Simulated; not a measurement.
**Run report: HfB, single-point calculation**

The run: single-point calculation of HfB (2 atoms in the cell). Method and program: DFT PBE, spin-orbit coupling, plane waves, PAW.

It belongs to a series of runs on one base structure; here: volume × 0.96, atoms carried along.

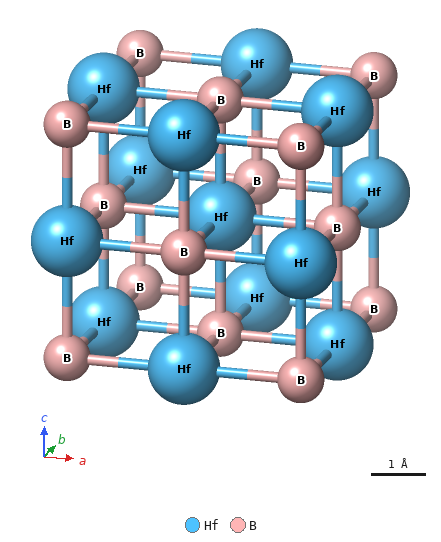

Figure 1. The input geometry (ball-and-stick view of the cell 4 times as large as that of the calculation, set on its symmetry axes, seen at an oblique angle). Near neighbours in the crystal (not all of them lie inside the picture): Hf has 6 B at 2.28 Å; B has 6 Hf at 2.28 Å.

## Key numbers

- outcome: converged
- space group (tolerance 0.01 Å): Fm-3m (225)
- electrons treated: 29
- free energy: −15896.2451 eV
- Fermi energy: 20.588 eV
- gap on the k-point mesh: none (metallic)
- net moment of the cell: 0.00 μB
- integrated absolute moment: 0.00 μB
- pressure: 40.83 GPa
- largest force (length of the vector): under 0.001 eV/Å
- hardware: 4 threads of AMD EPYC (Zen 3), 189 GiB of memory available, shared host
- wall time: 4.6 s (CPU time 13 s)
- peak memory: 0.51 GiB

## Remarks

The cell is under a pressure of 41 GPa at this level, so it is not at its equilibrium volume.

## Input
```yaml
crystal:
  lattice:
    - [0.0, 2.2787805113, 2.2787805113]
    - [2.2787805113, 0.0, 2.2787805113]
    - [2.2787805113, 2.2787805113, 0.0]
  atoms:
    - { symbol: Hf, position: [0.5, 0.5, 0.5] }
    - { symbol: B, position: [0.0, 0.0, 0.0] }
basis:
  ecutwfc: 420
  ecutrho_ratio: 4
kpoints:
  mp_grid: { grid: [8, 8, 8] }
hamiltonian:
  xc: pbe
scf:
  occupations: { method: gaussian, width: 0.05 }
output:
  forces: true
  stress: true
  eigenvalues: true
  populations: true
  topological_invariants: true
magnetization:
  noncollinear: true
  spin_orbit: true
```

Command:
```bash
dft run input.yaml --threads 4 --pin off --max-ram 9216MiB --backend cpu --events-out ev --progress --plain --runs-dir out
```

## Output
```
band count auto-derived: 44 (N_el = 29.0; filled up to band 29; 38 without output.topological_invariants, output.pair_interaction, output.eigenstates.de_dk, output.active_space.bands or, under a hybrid functional, output.transmission)
Engine: dft, x86_64-unknown-linux-gnu
Pseudopotentials: kind: paw_fr
Pseudopotential: Hf, paw_fr, valence charge 26, recommended cutoff 420 eV (normal), Hf.paw#standard-fr
Pseudopotential: B, paw_fr, valence charge 3, recommended cutoff 420 eV (normal), B.paw#standard-fr
Functional definition: PBE
  parameter kappa = 0.804
  parameter beta = 0.06672455060314922
  exchange = pbe_x(kappa = kappa, mu = beta*pi^2/3)
  correlation = pbe_c(beta = beta)
non-collinear run that drives no moment, with spin-orbit: no starting moment large enough to seed its density (crystal.atoms[].spin), no starting occupations that ask for one, no magnetisation constraint and no magnetic field, so the semilocal B_xc is pinned to zero
Crystal: 2 atoms, lattice volume = 23.667 Å³
Basis set: ecut = 420 eV, 459 PW (Γ), exchange–correlation on 48×48×48 points (8 copies of the dense FFT grid, shifted against one another)
Bands: 44, of which v1, the nominal top of the filled ones, is band 29 counted from 1 (28 counted from 0)
Symmetry: 48 space group operations + 48 with time reversal
Magnetic group: BNS 225.117 (UNI 1619), of the structure as read, at distance tolerance 2.9e-5 Å
k-points: 29 of 512
Projection manifold: j_resolved (fully-relativistic pseudo-atomic orbitals)
Non-local potential: Hf, projectors of the file, l = 0: 3, l = 1: 4, l = 2: 4, l = 3: 6
Non-local potential: B, projectors of the file, l = 0: 2, l = 1: 4, l = 2: 2
PAW form: soft (Blöchl's): semilocal exchange-correlation on the pseudo side does not see the compensation charge
PAW one-centre angular grid: Hf, 590 points (default); XC on 64 Gauss nodes
PAW one-centre angular grid: B, 110 points (default); XC on 64 Gauss nodes
Initial density: superposition of atomic densities (chi_scale 0.1, normalization cell, long waves kept (reshape's long-wave potential 0.00 eV rms))
Initial wavefunctions: pseudopotential atomic-orbital guess
Functional: x = pbe(κ = 0.804, μ = 0.2195149727645171), c = pbe(β = 0.06672455060314922)
SCF iter   1: F=—  HF=-15896.960691 eV  |F-HF|=—  |Δ(HF+E_count)|=         —  Δρ=8.18e-2  dr2=2.12e0  dr2_m=0.00e0 (ungated)  ethr=3.10e-3  |M|=0.00e0 ∫|m|=0.00e0 μB  |m|>n=0.0e0 m-floor=0.0e0 τ_xc=0.0e0  β_m=0.30  ⟨swp⟩=5.4  Hψ=2701  notcnv=0  defer=40
preconditioner: auto → none  [insulator: Δε(μ)=0.113 eV  Ē_g=20.412 eV  σ=0.050 eV  W_gap=0.87  n_scr=14 (ndim 8)  ℏωp=39.7 eV  f_vac=0.000  D(μ)=0.59/eV (n_scr^D=0)  ε∞_Penn≈4.8]
SCF iter   2: F=—  HF=-15896.299183 eV  |F-HF|=—  |Δ(HF+E_count)|=   6.62e-1  Δρ=2.89e-2  dr2=1.72e-1  dr2_m=0.00e0 (ungated)  ethr=3.10e-3  |M|=0.00e0 ∫|m|=0.00e0 μB  |m|>n=0.0e0 m-floor=0.0e0 τ_xc=0.0e0  β_m=0.35  ⟨swp⟩=2.7  Hψ=1130  notcnv=0  defer=262
SCF iter   3: F=—  HF=-15896.242933 eV  |F-HF|=—  |Δ(HF+E_count)|=   5.63e-2  Δρ=1.20e-2  dr2=1.07e-2  dr2_m=0.00e0 (ungated)  ethr=5.95e-4  |M|=0.00e0 ∫|m|=0.00e0 μB  |m|>n=0.0e0 m-floor=0.0e0 τ_xc=0.0e0  β_m=0.42  ⟨swp⟩=2.7  Hψ=1057  notcnv=0  defer=264
SCF iter   4: F=—  HF=-15896.244052 eV  |F-HF|=—  |Δ(HF+E_count)|=   1.12e-3  Δρ=5.58e-3  dr2=2.30e-3  dr2_m=0.00e0 (ungated)  ethr=3.69e-5  |M|=0.00e0 ∫|m|=0.00e0 μB  |m|>n=0.0e0 m-floor=0.0e0 τ_xc=0.0e0  β_m=0.63  ⟨swp⟩=2.1  Hψ=960  notcnv=0  defer=264
SCF iter   5: F=—  HF=-15896.245137 eV  |F-HF|=—  |Δ(HF+E_count)|=   1.09e-3  Δρ=3.72e-4  dr2=9.01e-6  dr2_m=0.00e0 (ungated)  ethr=7.92e-6  |M|=0.00e0 ∫|m|=0.00e0 μB  |m|>n=0.0e0 m-floor=0.0e0 τ_xc=0.0e0  β_m=0.69  ⟨swp⟩=2.3  Hψ=927  notcnv=0  defer=264
SCF iter   6: F=—  HF=-15896.245128 eV  |F-HF|=—  |Δ(HF+E_count)|=   9.14e-6  Δρ=7.31e-5  dr2=6.58e-7  dr2_m=0.00e0 (ungated)  ethr=3.11e-8  |M|=0.00e0 ∫|m|=0.00e0 μB  |m|>n=0.0e0 m-floor=0.0e0 τ_xc=0.0e0  β_m=0.73  ⟨swp⟩=2.1  Hψ=932  notcnv=0  defer=264
SCF iter   7: F=-15896.245128 eV  HF=-15896.245128 eV  |F-HF|=1.11e-9  |Δ(HF+E_count)|=   1.32e-7  Δρ=3.41e-6  dr2=8.38e-10  dr2_m=0.00e0 (ungated)  ethr=3.45e-10  |M|=0.00e0 ∫|m|=0.00e0 μB  |m|>n=0.0e0 m-floor=0.0e0 τ_xc=0.0e0  ⟨swp⟩=10.3  Hψ=3496  notcnv=0
Converged-ψ floor refinement (derivative, response, wavefunction or occupation consumer): ⟨swp⟩=4.5  Hψ=4520  notcnv=0
SCF 1 converged in 7 iterations: F = -15896.245128 eV  dr2 = 8.38e-10
  greatest PAW one-centre occupation: 0.998 electrons in one spin orbital (limit 2), on the Hf atom at site 0 (counted from 0), in its partial waves of l = 0
```

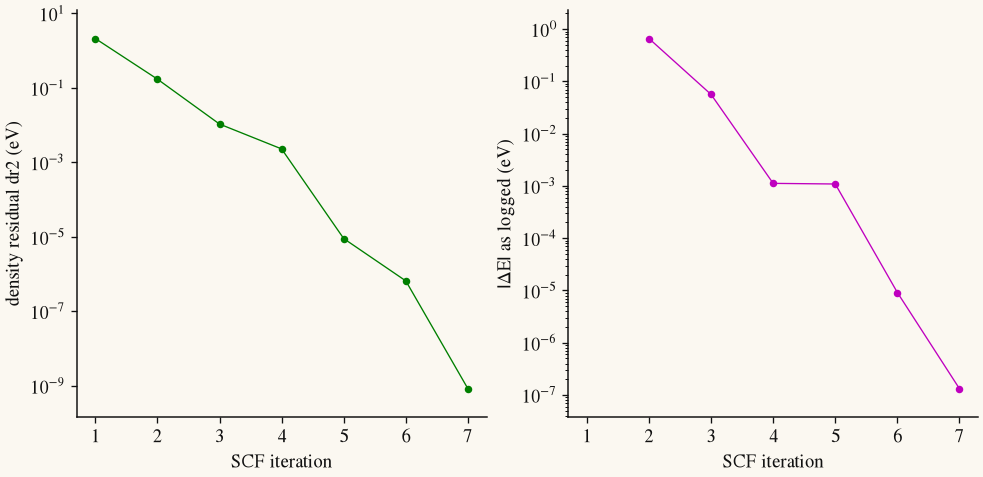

Figure 2. Convergence of the self-consistent field: density residual dr2 and size of the energy change against the SCF iteration. The residual falls at every step.

```
SCF converged after 7 iterations
Magnetization: |M| = 0.0000 μB,  M = (+0.0000, +0.0000, +0.0000) μB
Absolute magnetization: 0.0000 μB (∫|m|)
  site 0: m = (+0.0000, +0.0000, +0.0000) μB, |m| = 0.0000 μB  (R = 0.94 Å)
  site 1: m = (+0.0000, +0.0000, +0.0000) μB, |m| = 0.0000 μB  (R = 0.94 Å)
Free energy (F): -15896.245128 eV
Harris-Foulkes:  -15896.245128 eV  (|F-HF|=1.11e-9)
Internal energy: -15896.242342 eV  (E = F + TS)
E sigma→0 (E₀):  -15896.243735 eV
Entropy (-TS):   -0.002786 eV (-1.393 meV/atom)
Fermi energy:    20.587571 eV
--- Per-component energies (eV) ---
  E_band       = 149.512056
  E_kinetic    = 482.398882
  E_local      = -4902.278272  (includes V_loc(G=0)·N_el)
  E_nonlocal   = -1230.702881
  E_hartree    = 2347.981671
  E_xc         = -335.828447
  E_vxc        = -309.554401  (∫ρ·V_xc dr)
  E_paw        = -7027.835948  (= ΣΔE_a)
  E_vpaw       = 1413.685564  (= ΣTr[D̂ρ^β])
  E_aug_tail   = -0.000004  (compensation charges beyond the density's cutoff)
  E_ewald      = -5229.977342
  E_smearing   = -0.002786  (= −TS)
  E_closure    = 0.000000  (closes the sum)
  Σ components = -15896.245128   (vs F -15896.245128, Δ=0.00e0)
--- Forces (eV/Å), atoms counted from 1 ---
  atom   1  Hf     0.00000000    -0.00000000     0.00000000
  atom   2  B      0.00000000     0.00000000    -0.00000000
  max |Σ_I F_I| component: 1.64e-28 eV/Å
--- Stress (GPa, compression-positive) ---
       40.830536      -0.000000       0.000000
        0.000000      40.830536      -0.000000
       -0.000000       0.000000      40.830536
  P = ⅓ Tr σ = 40.8305 GPa (408.305 kbar)
--- Band table (eV; the first three rows and the last of 29) ---
  k-point 0: bands = ["-39.0655", "-39.0655", "-13.2772", "-13.2772", "-5.4757", "-5.4757", "-5.4757", "-5.4757", "10.0271", "10.0271", "10.0271", "10.0271", "10.0467", "10.0467", "10.8478", "10.8478", "11.7135", "11.7135", "11.7742", "11.7742", "11.7957", "11.7957", "11.7957", "11.7957", "22.6308", "22.6308", "22.6308", "22.6308", "22.9146", "22.9146", "24.5469", "24.5469", "24.7791", "24.7791", "24.7791", "24.7791", "24.9049", "24.9049", "24.9049", "24.9049", "32.3915", "32.3915", "34.1314", "34.1314"]
  k-point 1: bands = ["-39.0574", "-39.0574", "-13.3072", "-13.3072", "-5.5925", "-5.5925", "-5.4913", "-5.4913", "10.0274", "10.0274", "10.0294", "10.0294", "10.0464", "10.0464", "11.3125", "11.3125", "11.7244", "11.7244", "11.7748", "11.7748", "11.7927", "11.7927", "11.7948", "11.7948", "21.4601", "21.4601", "21.9966", "21.9966", "22.1781", "22.1781", "23.5383", "23.5383", "23.6460", "23.6460", "25.3081", "25.3081", "27.5493", "27.5493", "27.6078", "27.6078", "33.5389", "33.5389", "34.5742", "34.5742"]
  k-point 2: bands = ["-39.0377", "-39.0377", "-13.3804", "-13.3804", "-5.8587", "-5.8587", "-5.5285", "-5.5285", "10.0289", "10.0289", "10.0357", "10.0357", "10.0460", "10.0460", "11.7268", "11.7268", "11.7722", "11.7722", "11.7877", "11.7877", "11.7949", "11.7949", "12.5754", "12.5754", "19.5530", "19.5530", "20.4206", "20.4206", "20.5389", "20.5389", "24.6413", "24.6413", "24.7025", "24.7025", "25.9396", "25.9396", "30.6919", "30.6919", "30.7664", "30.7664", "34.4017", "34.4017", "36.3079", "36.3079"]
  k-point 28: bands = ["-38.9910", "-38.9910", "-13.5451", "-13.5451", "-6.1381", "-6.1381", "-5.9478", "-5.9478", "10.0366", "10.0366", "10.0399", "10.0399", "10.0488", "10.0488", "11.7620", "11.7620", "11.7651", "11.7651", "11.7889", "11.7889", "11.7919", "11.7919", "14.8382", "14.8382", "18.9078", "18.9078", "19.2306", "19.2306", "19.5254", "19.5254", "26.2097", "26.2097", "26.2973", "26.2973", "28.7648", "28.7648", "28.9936", "28.9936", "32.3176", "32.3176", "37.3417", "37.3417", "37.4694", "37.4694"]
--- Löwdin populations: 2 sites ---
  site symbol       q [e]
     0     Hf     25.4531
     1      B      3.5239
  spilling = 0.000794 (of n_electrons = 29.000000)
--- Topological invariants of the lowest 29 bands, as many as the electrons (of this functional, at the state reached) ---
  no Z2 indices: the filled and the empty bands touch
  bands 29 and 30 are not found separated in these cells of the mesh, within one of each symmetry-equivalent set of those that the search began with, neighbours on one line: 60
    smallest gap kept 0 eV, known to 1.3e-4 eV, at k = (0.3750, 0.3750, 0.5000) in reciprocal vectors, cells: 60
  smallest direct gap kept (no minimum is searched for): 0 eV, known to 1.3e-4 eV, at k = (0.0000, 0.0000, 0.0000) in reciprocal vectors
  plane       ν
  k1 = 0      –   in a cell that reaches it, or an image of one, bands 29 and 30 touch: smallest gap kept 0 eV, known to 1.3e-4 eV, at k = (0.0000, 0.0000, 0.0000) in reciprocal vectors
  k1 = 1/2    –   in a cell that reaches it, or an image of one, bands 29 and 30 touch: smallest gap kept 0 eV, known to 1.3e-4 eV, at k = (0.0000, 0.0000, 0.5000) in reciprocal vectors
  k2 = 0      –   in a cell that reaches it, or an image of one, bands 29 and 30 touch: smallest gap kept 0 eV, known to 1.3e-4 eV, at k = (0.0000, 0.0000, 0.0000) in reciprocal vectors
  k2 = 1/2    –   in a cell that reaches it, or an image of one, bands 29 and 30 touch: smallest gap kept 0 eV, known to 1.3e-4 eV, at k = (0.0000, 0.0000, 0.5000) in reciprocal vectors
  k3 = 0      –   in a cell that reaches it, or an image of one, bands 29 and 30 touch: smallest gap kept 0 eV, known to 1.3e-4 eV, at k = (0.0000, 0.0000, 0.0000) in reciprocal vectors
  k3 = 1/2    –   in a cell that reaches it, or an image of one, bands 29 and 30 touch: smallest gap kept 0 eV, known to 1.3e-4 eV, at k = (0.0000, 0.0000, 0.5000) in reciprocal vectors
```

## File populations.tsv
```
# site	symbol	l	j	q
# orbitals = lowdin
# n_electrons = 29.000000
# spilling = 0.000794
0	Hf	0_5S	0.5	1.918461
0	Hf	0_6S	0.5	0.441161
0	Hf	1_5P	0.5	1.990989
0	Hf	1_5P	1.5	3.961045
0	Hf	2_5D	1.5	1.313171
0	Hf	2_5D	2.5	1.850526
0	Hf	3_4F	2.5	5.990977
0	Hf	3_4F	3.5	7.986773
1	B	0_2S	0.5	1.000266
1	B	1_2P	0.5	0.812816
1	B	1_2P	1.5	1.710784
```

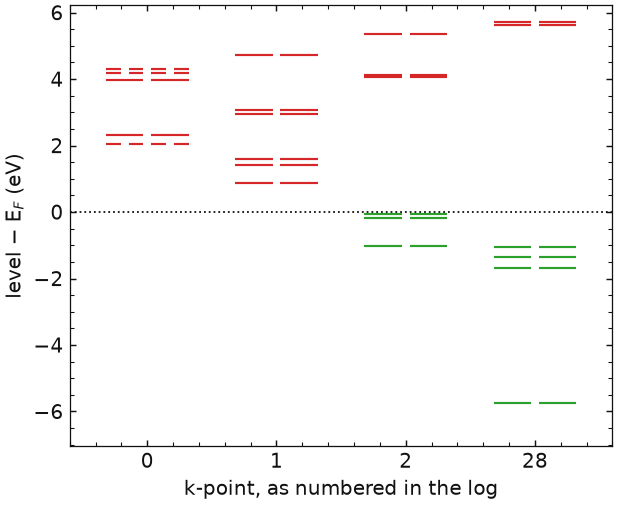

Figure 3. Kohn–Sham levels near the Fermi level (dotted) at the few k-points that the log prints; levels within 0.02 eV of each other stand side by side. The system is metallic on the full mesh.
